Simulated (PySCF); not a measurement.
**Excited-state calculation, with input and output: As2 (part 1 of 2)**

As2, SMILES [As]#[As], computed with NEVPT2/6-31G, RHF (PySCF 2.14.0).

The geometry comes from this level: PBE0-D4/def2-TZVP. Figures and captions count atoms from 1; the log counts them from 0 in places.

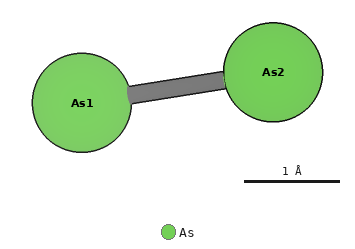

**Figure 1.** The structure (ball-and-stick view, seen at an oblique angle; atoms are numbered from 1 in the order of the input).

## Input file (calc.py)
```python
# As2
import numpy
from pyscf import gto, scf, mp, mcscf, mrpt

mol = gto.Mole()
mol.atom = '''
As
As 1 2.08901
'''
mol.max_memory = 1860
mol.verbose = 4
mol.charge = 0
mol.basis = '6-31g'
mol.build()

mf = mol.RHF()
mf = mf.density_fit(auxbasis='def2-universal-jkfit')
mf.kernel()

pt = mp.MP2(scf.addons.convert_to_uhf(mf)).run()
noons, natorbs = mcscf.addons.make_natural_orbitals(pt)
print('natural occupations', numpy.round(noons[:40], 4))
cas = mcscf.CASSCF(mf, 8, 8)
cas.fix_spin_(ss=0.0)
cas = cas.state_average_([1 / 4] * 4)
cas.kernel(natorbs)
ci2 = mcscf.CASCI(mf, cas.ncas, cas.nelecas)
ci2.fix_spin_(ss=0.0)
ci2.fcisolver.nroots = 4
ci2.kernel(cas.mo_coeff)
states = [ci2.e_tot[i] + mrpt.NEVPT(ci2, root=i).kernel() for i in range(4)]
energy = states[0]
print('E = %.10f Eh' % energy)

roots = (numpy.array(states[1:]) - states[0]) * 27.211386
print('state  energy (Eh)  excitation (eV)')
for i, e in enumerate(states):
    print('%3d %16.8f %9.4f' % (i, e, (e - states[0]) * 27.211386))
```

Machine: 1 thread of AMD EPYC (Zen 5), 16 GiB of memory available, shared host.

Launch command:
```bash
OMP_NUM_THREADS=1 python calc.py
```

## Output
```
PySCF version 2.14.0

[INPUT] num. atoms = 2
[INPUT] num. electrons = 66
[INPUT] charge = 0
[INPUT] spin (= nelec alpha-beta = 2S) = 0
[INPUT] symmetry False subgroup None
[INPUT] Mole.unit = angstrom
[INPUT] Symbol           X                Y                Z      unit          X                Y                Z       unit  Magmom
[INPUT]  1 As     0.000000000000   0.000000000000   0.000000000000 AA    0.000000000000   0.000000000000   0.000000000000 Bohr   0.0
[INPUT]  2 As     2.089010000000   0.000000000000   0.000000000000 AA    3.947656771478   0.000000000000   0.000000000000 Bohr   0.0

nuclear repulsion = 275.859848776157
number of shells = 22
number of NR pGTOs = 180
number of NR cGTOs = 54
basis = 6-31g
ecp = {}

******** <class 'pyscf.df.df_jk.DFRHF'> ********
method = DFRHF
initial guess = minao
damping factor = 0
level_shift factor = 0
DIIS = <class 'pyscf.scf.diis.CDIIS'>
diis_start_cycle = 1
diis_space = 8
diis_damp = 0
SCF conv_tol = 1e-09
SCF conv_tol_grad = None
SCF max_cycles = 50
direct_scf = False
Set gradient conv threshold to 3.16228e-05
Initial guess from minao.
******** <class 'pyscf.df.df.DF'> ********
auxbasis = def2-universal-jkfit
init E= -4466.2376595268
  HOMO = -0.287222767494248  LUMO = -0.0848748278192227  gap/eV = 5.50617
cycle= 1 E= -4467.6834419333  delta_E= -1.45  |g|= 0.178  |ddm|= 1.95
  HOMO = -0.353611114185293  LUMO = -0.00537710808547681  gap/eV = 9.47593
cycle= 2 E= -4467.68772326119  delta_E= -0.00428  |g|= 0.0687  |ddm|= 0.214
  HOMO = -0.351050986546154  LUMO = -0.00355513418716814  gap/eV = 9.45584
cycle= 3 E= -4467.68820282115  delta_E= -0.00048  |g|= 0.0111  |ddm|= 0.0518
  HOMO = -0.348869401653765  LUMO = -0.00182866545910075  gap/eV = 9.44346
cycle= 4 E= -4467.68828273212  delta_E= -7.99e-05  |g|= 0.00231  |ddm|= 0.0462
  HOMO = -0.349556543245876  LUMO = -0.00241274501002157  gap/eV = 9.44626
cycle= 5 E= -4467.68828650228  delta_E= -3.77e-06  |g|= 0.000161  |ddm|= 0.0115
  HOMO = -0.349517538885224  LUMO = -0.0023884589433529  gap/eV = 9.44586
cycle= 6 E= -4467.68828652236  delta_E= -2.01e-08  |g|= 2.33e-05  |ddm|= 0.000875
  HOMO = -0.349516019940048  LUMO = -0.00238897123282896  gap/eV = 9.44581
cycle= 7 E= -4467.68828652281  delta_E= -4.47e-10  |g|= 1.68e-06  |ddm|= 0.000139
  HOMO = -0.349516121883786  LUMO = -0.00238913940392055  gap/eV = 9.44581
Extra cycle  E= -4467.68828652282  delta_E= -9.09e-12  |g|= 4.96e-07  |ddm|= 5.4e-06
converged SCF energy = -4467.68828652282

******** <class 'pyscf.mp.dfump2.DFUMP2'> ********
nocc = (np.int64(33), np.int64(33)), nmo = (54, 54)
E(DFUMP2) = -4468.17220660253  E_corr = -0.483920079711829
E(SCS-DFUMP2) = -4468.13074813494  E_corr = -0.442461612128968
E_corr(same-spin) = -0.159510557913723
E_corr(oppo-spin) = -0.324409521798106
natural occupations [2.     2.     2.     2.     2.     2.     2.     2.     2.     2.
 1.9997 1.9997 1.9993 1.9993 1.9993 1.9993 1.9993 1.9993 1.9946 1.9946
 1.9946 1.9946 1.9946 1.9946 1.9946 1.9946 1.9946 1.9944 1.9901 1.9783
 1.9552 1.9094 1.9094 0.093  0.093  0.0433 0.01   0.0065 0.0057 0.0057]

******** <class 'pyscf.mcscf.addons.StateAverageDFCASSCF'> ********
CAS (4e+4e, 8o), ncore = 29, nvir = 17
max_cycle_macro = 50
max_cycle_micro = 4
conv_tol = 1e-07
conv_tol_grad = None
orbital rotation max_stepsize = 0.02
orbital rotation threshold for CI restart = 0.01
augmented hessian ah_max_cycle = 30
augmented hessian ah_conv_tol = 1e-12
augmented hessian ah_linear dependence = 1e-14
augmented hessian ah_level shift = 1e-08
augmented hessian ah_start_tol = 2.5
augmented hessian ah_start_cycle = 3
augmented hessian ah_grad_trust_region = 3
kf_trust_region = 3
kf_interval = 4
ci_response_space = 4
ci_grad_trust_region = 3
with_dep4 0
natorb = False
canonicalization = True
sorting_mo_energy = False
ao2mo_level = 2
internal_rotation = False
******** <class 'pyscf.mcscf.addons.StateAverageSpinPenaltyFCISolver'> ********
max. cycles = 50
conv_tol = 1e-08
davidson only = True
linear dependence = 1e-12
level shift = 0.001
max iter space = 12
nroots = 4
pspace_size = 400
spin = None
State-average over 4 states with weights [0.25, 0.25, 0.25, 0.25]
DFCASCI/DFCASSCF: density fitting for JK matrix and 2e integral transformation
CASCI E = -4467.65457454673  S^2 = 0.0000000
Set conv_tol_grad to 0.000316228
macro iter   1 ( 18 JK    4 micro), CASSCF E = -4467.66952273920  dE = -1.49481925e-02  S^2 = 0.0000000
               |grad[o]|=0.0789  |ddm|=0.0126  |maxRot[o]|= 0.15
macro iter   2 ( 16 JK    4 micro), CASSCF E = -4467.66987010050  dE = -3.47361299e-04  S^2 = 0.0000000
               |grad[o]|=0.00821  |ddm|=0.00466  |maxRot[o]|=0.0422
macro iter   3 (  9 JK    3 micro), CASSCF E = -4467.66987499711  dE = -4.89661124e-06  S^2 = 0.0000000
               |grad[o]|=0.00101  |ddm|=0.000399  |maxRot[o]|=0.00536
macro iter   4 (  3 JK    1 micro), CASSCF E = -4467.66987500237  dE = -5.25687938e-09  S^2 = 0.0000000
               |grad[o]|=2.93e-05  |ddm|=1.94e-05  |maxRot[o]|=0.000109
1-step CASSCF converged in   4 macro ( 46 JK  12 micro) steps
CASSCF canonicalization
Density matrix diagonal elements [1.97088704 1.7240509  1.70937602 1.67367031 0.30618448 0.57471494
 0.03551041 0.00560592]
CASSCF energy = -4467.66987500237
CASCI E = -4467.66987500237  E(CI) = -11.2220472295785  S^2 = 0.0000000
CASCI state-averaged energy = -4467.66987500237
CASCI energy for each state
  State 0 weight 0.25  E = -4467.78686979806 S^2 = 0.0000000
  State 1 weight 0.25  E = -4467.63642731464 S^2 = 0.0000000
  State 2 weight 0.25  E = -4467.63559725097 S^2 = 0.0000000
  State 3 weight 0.25  E = -4467.62060564579 S^2 = 0.0000000

******** <class 'pyscf.mcscf.df.DFCASCI'> ********
CAS (4e+4e, 8o), ncore = 29, nvir = 17
natorb = False
canonicalization = True
sorting_mo_energy = False
******** <class 'pyscf.fci.addons.SpinPenaltyFCISolver'> ********
max. cycles = 200
conv_tol = 1e-08
davidson only = True
linear dependence = 1e-12
level shift = 0.001
max iter space = 12
nroots = 4
pspace_size = 400
spin = None
DFCASCI/DFCASSCF: density fitting for JK matrix and 2e integral transformation

WARN: Mulitple states found in CASCI solver. First state is used to compute the Fock matrix and natural orbitals in active space.

Density matrix diagonal elements [1.98122698 1.96292491 1.88845761 1.88789384 0.1192261  0.11830859
 0.03588059 0.00608137]
CASCI converged
CASCI state   0  E = -4467.78686979101  E(CI) = -11.3390420182141  S^2 = 0.0000000
CASCI state   1  E = -4467.63642732010  E(CI) = -11.1885995473085  S^2 = 0.0000000
CASCI state   2  E = -4467.63559724339  E(CI) = -11.1877694706018  S^2 = 0.0000000
CASCI state   3  E = -4467.62060565105  E(CI) = -11.1727778782633  S^2 = 0.0000000

******** <class 'pyscf.mrpt.nevpt2.NEVPT'> ********
NEVPT2 (4e+4e, 8o), ncore = 29, nvir = 17
root = 0
Natural occ [1.98238679 1.96313315 1.88849235 1.8878591  0.11922611 0.11830859
 0.03472078 0.00587314]
Natural orbital (expansion on meta-Lowdin AOs) in CAS space
               #1        #2        #3        #4        #5
0 As 1s         -0.00078   0.00015   0.00000   0.00000   0.00000
0 As 2s         -0.00304   0.00055   0.00000   0.00000   0.00000
0 As 3s         -0.03076   0.01133   0.00000   0.00000   0.00000
0 As 4s         -0.63671   0.26028   0.00000   0.00000   0.00000
0 As 5s          0.01454  -0.09332   0.00000   0.00000   0.00000
0 As 2px        -0.00009   0.00081  -0.00000  -0.00000  -0.00000
0 As 2py        -0.00000   0.00000  -0.00061  -0.00017  -0.00020
0 As 2pz         0.00000  -0.00000  -0.00017   0.00061   0.00072
0 As 3px         0.00182  -0.00633   0.00000   0.00000  -0.00000
0 As 3py        -0.00000  -0.00000   0.00542   0.00149   0.00118
0 As 3pz        -0.00000   0.00000   0.00150  -0.00541  -0.00428
0 As 4px        -0.30534   0.64516   0.00000   0.00000  -0.00000
0 As 4py        -0.00000  -0.00000  -0.68099  -0.18821  -0.18836
0 As 4pz         0.00000   0.00000  -0.18820   0.68102   0.68150
0 As 5px         0.01051  -0.08297   0.00000   0.00000   0.00000
0 As 5py         0.00000  -0.00000   0.02514   0.00671  -0.00055
0 As 5pz        -0.00000   0.00000   0.00695  -0.02429   0.00198
0 As 3dxy        0.00000  -0.00000   0.00764   0.00210  -0.00144
0 As 3dyz       -0.00104   0.00048  -0.00000  -0.00000   0.00000
0 As 3dz^2      -0.00269   0.00399   0.00000  -0.00000  -0.00000
0 As 3dxz       -0.00000   0.00000   0.00211  -0.00761   0.00521
0 As 3dx2-y2     0.00812  -0.00852   0.00000   0.00000   0.00000
0 As 4dxy       -0.00000  -0.00000  -0.00715  -0.00202   0.00134
0 As 4dyz       -0.00002   0.00012  -0.00000  -0.00000  -0.00000
0 As 4dz^2       0.00185  -0.00677  -0.00000  -0.00000  -0.00000
0 As 4dxz        0.00000   0.00000  -0.00198   0.00730  -0.00487
0 As 4dx2-y2    -0.00313   0.01133  -0.00000  -0.00000  -0.00000
1 As 1s          0.00078   0.00015  -0.00000  -0.00000   0.00000
1 As 2s          0.00304   0.00055  -0.00000  -0.00000   0.00000
1 As 3s          0.03076   0.01133  -0.00000  -0.00000   0.00000
1 As 4s          0.63671   0.26028  -0.00000  -0.00000   0.00000
1 As 5s         -0.01454  -0.09332  -0.00000  -0.00000   0.00000
1 As 2px        -0.00009  -0.00081  -0.00000  -0.00000   0.00000
1 As 2py        -0.00000  -0.00000  -0.00061  -0.00017   0.00020
1 As 2pz         0.00000   0.00000  -0.00017   0.00061  -0.00072
1 As 3px         0.00182   0.00633   0.00000   0.00000   0.00000
1 As 3py        -0.00000   0.00000   0.00542   0.00149  -0.00118
1 As 3pz        -0.00000  -0.00000   0.00150  -0.00541   0.00428
1 As 4px        -0.30534  -0.64516   0.00000   0.00000   0.00000
1 As 4py        -0.00000   0.00000  -0.68099  -0.18821   0.18836
1 As 4pz         0.00000  -0.00000  -0.18820   0.68102  -0.68150
1 As 5px         0.01051   0.08297   0.00000   0.00000  -0.00000
1 As 5py         0.00000   0.00000   0.02514   0.00671   0.00055
1 As 5pz        -0.00000  -0.00000   0.00695  -0.02429  -0.00198
1 As 3dxy       -0.00000  -0.00000  -0.00764  -0.00210  -0.00144
1 As 3dyz        0.00104   0.00048   0.00000   0.00000   0.00000
1 As 3dz^2       0.00269   0.00399  -0.00000   0.00000  -0.00000
1 As 3dxz        0.00000   0.00000  -0.00211   0.00761   0.00521
1 As 3dx2-y2    -0.00812  -0.00852  -0.00000  -0.00000   0.00000
1 As 4dxy        0.00000  -0.00000   0.00715   0.00202   0.00134
1 As 4dyz        0.00002   0.00012   0.00000   0.00000  -0.00000
1 As 4dz^2      -0.00185  -0.00677   0.00000   0.00000  -0.00000
1 As 4dxz       -0.00000   0.00000   0.00198  -0.00730  -0.00487
1 As 4dx2-y2     0.00313   0.01133   0.00000   0.00000  -0.00000
               #6        #7        #8
0 As 1s          0.00000  -0.00024   0.00044
0 As 2s         -0.00000  -0.00085   0.00162
0 As 3s         -0.00000  -0.00122  -0.00782
0 As 4s         -0.00000  -0.28542   0.01770
0 As 5s          0.00000   0.18503   0.69639
0 As 2px         0.00000   0.00083   0.00018
0 As 2py         0.00069  -0.00000   0.00000
0 As 2pz         0.00019   0.00000   0.00000
0 As 3px         0.00000  -0.00384  -0.00041
0 As 3py        -0.00422  -0.00000  -0.00000
0 As 3pz        -0.00117  -0.00000  -0.00000
0 As 4px         0.00000   0.59966   0.08492
0 As 4py         0.68100   0.00000  -0.00000
0 As 4pz         0.18822  -0.00000  -0.00000
0 As 5px        -0.00000  -0.15295  -0.07559
0 As 5py         0.02632   0.00000  -0.00000
0 As 5pz         0.00727  -0.00000  -0.00000
0 As 3dxy        0.00564   0.00000   0.00000
0 As 3dyz        0.00000   0.00006  -0.00009
0 As 3dz^2      -0.00000  -0.00856  -0.00206
0 As 3dxz        0.00156  -0.00000  -0.00000
0 As 3dx2-y2    -0.00000   0.01462   0.00387
0 As 4dxy       -0.00379   0.00000   0.00000
0 As 4dyz        0.00000   0.00225  -0.00009
0 As 4dz^2      -0.00000   0.01242   0.02089
0 As 4dxz       -0.00105  -0.00000  -0.00000
0 As 4dx2-y2    -0.00000  -0.02906  -0.03588
1 As 1s          0.00000   0.00024   0.00044
1 As 2s         -0.00000   0.00085   0.00162
1 As 3s         -0.00000   0.00122  -0.00782
1 As 4s         -0.00000   0.28542   0.01770
1 As 5s          0.00000  -0.18503   0.69639
1 As 2px        -0.00000   0.00083  -0.00018
1 As 2py        -0.00069  -0.00000  -0.00000
1 As 2pz        -0.00019   0.00000  -0.00000
1 As 3px        -0.00000  -0.00384   0.00041
1 As 3py         0.00422  -0.00000   0.00000
1 As 3pz         0.00117  -0.00000   0.00000
1 As 4px        -0.00000   0.59966  -0.08492
1 As 4py        -0.68100   0.00000   0.00000
1 As 4pz        -0.18822  -0.00000   0.00000
1 As 5px         0.00000  -0.15295   0.07559
1 As 5py        -0.02632   0.00000   0.00000
1 As 5pz        -0.00727  -0.00000   0.00000
1 As 3dxy        0.00564  -0.00000   0.00000
1 As 3dyz        0.00000  -0.00006  -0.00009
1 As 3dz^2      -0.00000   0.00856  -0.00206
1 As 3dxz        0.00156   0.00000  -0.00000
1 As 3dx2-y2    -0.00000  -0.01462   0.00387
1 As 4dxy       -0.00379  -0.00000   0.00000
1 As 4dyz        0.00000  -0.00225  -0.00009
1 As 4dz^2      -0.00000  -0.01242   0.02089
1 As 4dxz       -0.00105   0.00000  -0.00000
1 As 4dx2-y2    -0.00000   0.02906  -0.03588
<CAS-nat-orb|mo-hf>  30     30       0.99966795
<CAS-nat-orb|mo-hf>  31     31       0.99887858
<CAS-nat-orb|mo-hf>  32     33      -0.99819414
<CAS-nat-orb|mo-hf>  33     32       0.99821836
<CAS-nat-orb|mo-hf>  34     34       0.66674814
<CAS-nat-orb|mo-hf>  34     35      -0.72671950
<CAS-nat-orb|mo-hf>  35     34      -0.73060310
<CAS-nat-orb|mo-hf>  35     35      -0.67031102
<CAS-nat-orb|mo-hf>  36     36      -0.74693349
<CAS-nat-orb|mo-hf>  36     41       0.44586560
<CAS-nat-orb|mo-hf>  36     44      -0.49255691
<CAS-nat-orb|mo-hf>  37     37       0.83951731
<CAS-nat-orb|mo-hf>  37     38      -0.54154811
Using density fitting integrals for NEVPT2
Sr    (-1)',   E = -0.01137836011330
Si    (+1)',   E = -0.00397404920755
Sijrs (0)  ,   E = -0.31110818427196
Sijr  (+1) ,   E = -0.02845593143564
Srsi  (-1) ,   E = -0.00705369489967
Srs   (-2) ,   E = -0.00807628629845
Sij   (+2) ,   E = -0.00149233899098
Sir   (0)' ,   E = -0.01160599224771
Nevpt2 Energy = -0.383144837465271

******** <class 'pyscf.mrpt.nevpt2.NEVPT'> ********
NEVPT2 (4e+4e, 8o), ncore = 29, nvir = 17
root = 1
Natural occ [1.98532369 1.96273769 1.53651562 1.41257008 0.59173491 0.46965338
 0.03602539 0.00543924]
Natural orbital (expansion on meta-Lowdin AOs) in CAS space
               #1        #2        #3        #4        #5
0 As 1s         -0.00078   0.00015  -0.00000   0.00000  -0.00000
0 As 2s         -0.00306   0.00055  -0.00000   0.00000  -0.00000
0 As 3s         -0.03077   0.01135  -0.00000   0.00000  -0.00000
0 As 4s         -0.64084   0.26023  -0.00000   0.00000  -0.00000
0 As 5s          0.01726  -0.09539   0.00000   0.00000  -0.00000
0 As 2px        -0.00008   0.00081  -0.00000   0.00000   0.00000
0 As 2py        -0.00000   0.00000  -0.00061  -0.00017   0.00069
0 As 2pz         0.00000   0.00000  -0.00017   0.00061   0.00019
0 As 3px         0.00177  -0.00633   0.00000   0.00000   0.00000
0 As 3py        -0.00000  -0.00000   0.00542   0.00149  -0.00422
0 As 3pz        -0.00000   0.00000   0.00150  -0.00541  -0.00117
0 As 4px        -0.29648   0.64490  -0.00000   0.00000  -0.00000
0 As 4py         0.00000  -0.00000  -0.68099  -0.18821   0.68100
0 As 4pz         0.00000   0.00000  -0.18820   0.68102   0.18820
0 As 5px         0.00825  -0.08275   0.00000   0.00000  -0.00000
0 As 5py         0.00000  -0.00000   0.02514   0.00671   0.02632
0 As 5pz        -0.00000   0.00000   0.00695  -0.02429   0.00727
0 As 3dxy        0.00000  -0.00000   0.00764   0.00210   0.00564
0 As 3dyz       -0.00104   0.00048  -0.00000  -0.00000   0.00000
0 As 3dz^2      -0.00281   0.00399   0.00000  -0.00000  -0.00000
0 As 3dxz       -0.00000   0.00000   0.00211  -0.00761   0.00156
0 As 3dx2-y2     0.00834  -0.00853   0.00000   0.00000  -0.00000
0 As 4dxy       -0.00000  -0.00000  -0.00715  -0.00202  -0.00379
0 As 4dyz        0.00001   0.00012  -0.00000  -0.00000   0.00000
0 As 4dz^2       0.00203  -0.00683  -0.00000  -0.00000  -0.00000
0 As 4dxz        0.00000   0.00000  -0.00198   0.00730  -0.00105
0 As 4dx2-y2    -0.00356   0.01144  -0.00000  -0.00000  -0.00000
1 As 1s          0.00078   0.00015   0.00000  -0.00000  -0.00000
1 As 2s          0.00306   0.00055   0.00000  -0.00000  -0.00000
1 As 3s          0.03077   0.01135   0.00000  -0.00000  -0.00000
1 As 4s          0.64084   0.26023   0.00000  -0.00000  -0.00000
1 As 5s         -0.01726  -0.09539  -0.00000  -0.00000  -0.00000
1 As 2px        -0.00008  -0.00081  -0.00000   0.00000  -0.00000
1 As 2py        -0.00000  -0.00000  -0.00061  -0.00017  -0.00069
1 As 2pz         0.00000  -0.00000  -0.00017   0.00061  -0.00019
1 As 3px         0.00177   0.00633   0.00000   0.00000  -0.00000
1 As 3py        -0.00000   0.00000   0.00542   0.00149   0.00422
1 As 3pz        -0.00000  -0.00000   0.00150  -0.00541   0.00117
1 As 4px        -0.29648  -0.64490  -0.00000   0.00000   0.00000
1 As 4py         0.00000  -0.00000  -0.68099  -0.18821  -0.68100
1 As 4pz         0.00000  -0.00000  -0.18820   0.68102  -0.18820
1 As 5px         0.00825   0.08275   0.00000   0.00000   0.00000
1 As 5py         0.00000   0.00000   0.02514   0.00671  -0.02632
1 As 5pz        -0.00000  -0.00000   0.00695  -0.02429  -0.00727
1 As 3dxy       -0.00000  -0.00000  -0.00764  -0.00210   0.00564
1 As 3dyz        0.00104   0.00048   0.00000   0.00000   0.00000
1 As 3dz^2       0.00281   0.00399  -0.00000   0.00000  -0.00000
1 As 3dxz        0.00000   0.00000  -0.00211   0.00761   0.00156
1 As 3dx2-y2    -0.00834  -0.00853  -0.00000  -0.00000  -0.00000
1 As 4dxy        0.00000  -0.00000   0.00715   0.00202  -0.00379
1 As 4dyz       -0.00001   0.00012   0.00000   0.00000   0.00000
1 As 4dz^2      -0.00203  -0.00683   0.00000   0.00000  -0.00000
1 As 4dxz       -0.00000   0.00000   0.00198  -0.00730  -0.00105
1 As 4dx2-y2     0.00356   0.01144   0.00000   0.00000  -0.00000
               #6        #7        #8
0 As 1s          0.00000  -0.00023   0.00044
0 As 2s          0.00000  -0.00081   0.00162
0 As 3s          0.00000  -0.00077  -0.00779
0 As 4s          0.00000  -0.27602   0.01847
0 As 5s          0.00000   0.18480   0.69611
0 As 2px        -0.00000   0.00083   0.00018
```

The PySCF run behind this (2 atoms in its input) took 5.1 s (wall time) on one thread of AMD EPYC 9R45 (Zen 5). The machine was shared, so the time is rough.
